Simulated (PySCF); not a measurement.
**C$_{5}$H$_{6}$F$_{2}$OSi: excited-state calculation**

System: C$_{5}$H$_{6}$F$_{2}$OSi.
Method: TDDFT mPW1PW91/def2-SVP, vertical, gas phase, core orbitals frozen in the response (PySCF 2.14.0).

The geometry comes from this level: GFN2-xTB. It belongs to a series of runs on one base structure; here: mPW1PW91/def2-SVP; 6 states; aux def2-qzvpp-jkfit.

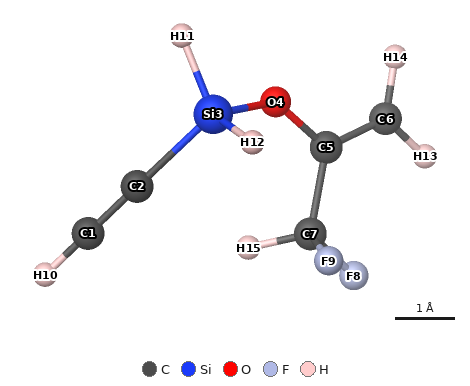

Figure 1. The structure as given in the input (ball-and-stick view, seen at an oblique angle; atoms are numbered from 1 in the order of the input). Bond lengths as drawn: C–C 1.20 to 1.51 Å, C–F 1.35 to 1.36 Å, C–H 1.05 to 1.10 Å, C–O 1.34 Å, C–Si 1.86 Å, H–Si 1.45 to 1.46 Å and O–Si 1.64 Å.

Summary

| quantity | value |
| --- | --- |
| outcome | converged |
| total energy | −757.925338 hartree |
| HOMO | −7.27 eV |
| LUMO | −0.66 eV |
| dipole moment | 1.79 D |
| mean polarisability | 74.02 a.u. |
| lowest singlet excitation | 5.57 eV |
| hardware | 1 CPU thread, shared host |
| wall time | 74 s |
| peak memory | 1 GiB |

Settings chosen away from the usual ones: mPW1PW91/def2-SVP; 6 states; aux def2-qzvpp-jkfit.

Input file
```
{"job": {"kind": "uv", "xc": "mPW1PW91", "basis": "def2-SVP", "nstates": 6, "ntriplets": 5, "tda": false, "scf": {"aux": "def2-qzvpp-jkfit"}}, "charge": 0, "multiplicity": 1}
C     -2.916362     0.264331    -1.397901
C     -2.221742    -0.384642    -0.660993
Si    -1.138368    -1.378957     0.472107
O      0.034565    -0.448592     1.138598
C      1.062506     0.273103     0.671945
C      2.086322     0.628748     1.434643
C      0.961611     0.660744    -0.786334
F      1.886945     1.578833    -1.134764
F      1.181894    -0.422464    -1.581819
H     -3.526345     0.827880    -2.044956
H     -1.837048    -1.725436     1.699908
H     -0.560096    -2.473455    -0.302893
H      2.892807     1.216727     1.040426
H      2.125199     0.337854     2.468036
H     -0.036304     1.053315    -1.037915
```

The first line tells a small driver script what to run in PySCF; the rest is the geometry in Å.

Launch command:
```bash
OMP_NUM_THREADS=1 python <driver script> task.json out
```

Log
```
final grid: 134616 points
cycle   1  E = -757.7545281404  dE =  1.289e+00  |g| = 9.511e-01  |ddm| = 4.211e+00
cycle   2  E = -757.5837581503  dE =  1.708e-01  |g| = 1.370e+00  |ddm| = 1.845e+00
cycle   3  E = -757.9231145832  dE = -3.394e-01  |g| = 9.578e-02  |ddm| = 1.126e+00
cycle   4  E = -757.9249871117  dE = -1.873e-03  |g| = 3.686e-02  |ddm| = 1.212e-01
cycle   5  E = -757.9253213152  dE = -3.342e-04  |g| = 9.171e-03  |ddm| = 4.104e-02
cycle   6  E = -757.9253339116  dE = -1.260e-05  |g| = 4.327e-03  |ddm| = 1.080e-02
cycle   7  E = -757.9253376304  dE = -3.719e-06  |g| = 9.974e-04  |ddm| = 4.273e-03
cycle   8  E = -757.9253378513  dE = -2.209e-07  |g| = 3.330e-04  |ddm| = 1.074e-03
cycle   9  E = -757.9253378733  dE = -2.203e-08  |g| = 1.725e-04  |ddm| = 3.839e-04
cycle  10  E = -757.9253378805  dE = -7.165e-09  |g| = 4.829e-05  |ddm| = 1.636e-04
cycle  11  E = -757.9253378811  dE = -5.566e-10  |g| = 7.629e-06  |ddm| = 4.682e-05
converged SCF energy = -757.9253378811

Static polarisability (au): isotropic 74.024, principal 52.310 69.425 100.338

Singlet excitations
state   eV       nm        f      main configurations
  1   5.5731    222.5   0.00473   H->L 0.98
  2   5.9819    207.3   0.00090   H-1->L 0.83
  3   6.3417    195.5   0.00858   H->L+1 0.65, H->L+2 0.24
  4   6.4058    193.5   0.00878   H-2->L 0.54, H-1->L+1 0.25, H-1->L+2 0.09
  5   6.6712    185.8   0.00068   H-2->L+1 0.55, H-2->L+2 0.20
  6   6.9824    177.6   0.49472   H->L+2 0.65, H->L+1 0.26

Triplet excitations (Tamm-Dancoff, eV): 4.1116 4.9035 5.3602 5.4339 5.5562
```

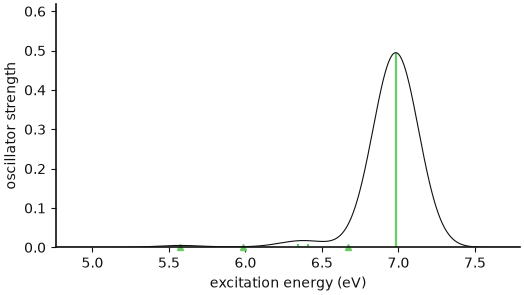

Figure 2. Computed excitations as sticks (degenerate states added up, dark ones marked on the axis), with a Gaussian envelope of 0.35 eV full width at half maximum, scaled to the tallest. Of the 6 states the lowest lies at 5.57 eV (f = 0.005); the strongest line is at 6.98 eV, or 178 nm (f = 0.495).

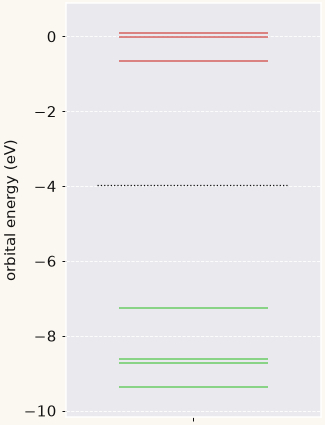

Figure 3. Orbital energies near the frontier; the dotted line parts filled from empty levels, and levels within 0.02 eV of each other stand side by side. Highest filled −7.27 eV, lowest empty −0.66 eV, 6.61 eV apart.
